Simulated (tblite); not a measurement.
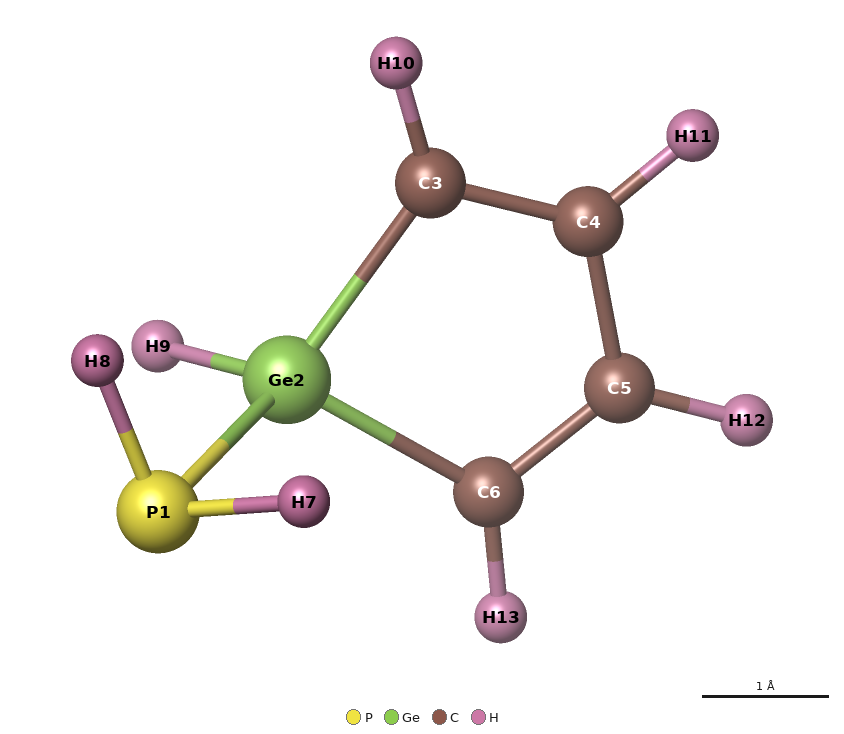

Orthographic view with a scale bar. The geometry was computed by an optimisation with GFN2-xTB. A GFN2-xTB frequency run at this geometry shows a minimum.

Give an XYZ file in the frame of the picture: x to the right, y up, z towards the viewer, origin at the mean of the atomic positions.

```xyz
13
C4H7GeP
P   -2.09  -1.24   1.52
Ge  -1.06  -0.19  -0.28
C    0.08   1.37   0.07
C    1.33   1.06  -0.28
C    1.58  -0.26  -0.83
C    0.54  -1.09  -0.97
H   -0.93  -1.16   2.28
H   -2.57  -0.04   2.02
H   -2.09   0.07  -1.36
H   -0.19   2.32   0.49
H    2.16   1.75  -0.17
H    2.59  -0.52  -1.12
H    0.64  -2.08  -1.37
```

Cost: the GFN2-xTB harmonic vibrations run behind this (13 atoms in its input) took 0.67 s of wall time on one thread of Arm Neoverse N1, with a peak memory of 0.18 GiB. The host was shared, so the time is rough.
